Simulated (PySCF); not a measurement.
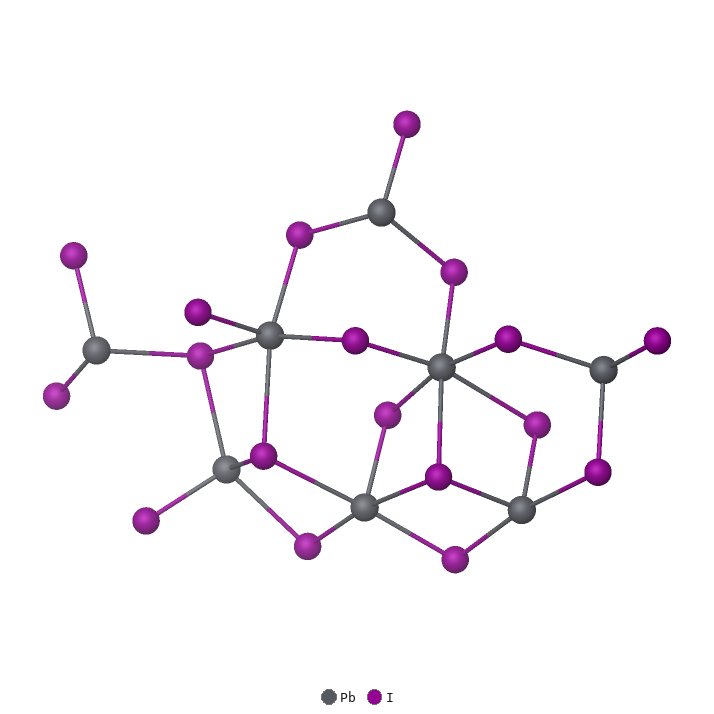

Charge −2, singlet. The geometry was computed by an optimisation with GFN2-xTB. No frequency run is at hand to confirm it as a minimum. Properties computed with PBE/def2-SVP, gas phase, core potentials on I, Pb (PySCF 2.14.0).

What does the calculation give?

The species is Pb8I18(2-).
- HOMO energy (Kohn–Sham orbital): −1.66 eV
- mean static polarisability: 1047.2 bohr³

The geometry is semi-empirical. Around I, Pb such bond lengths and angles can be off by a tenth of an ångström or more and by several degrees, and values that hang on the shape move with them.

Time and hardware: the TDDFT PBE/def2-SVP run behind this (26 atoms in its input) needed 6.6 min of wall time on 2 threads of Intel Xeon at 2.5 GHz, with a peak memory of 1.5 GiB. The host was shared with other jobs.
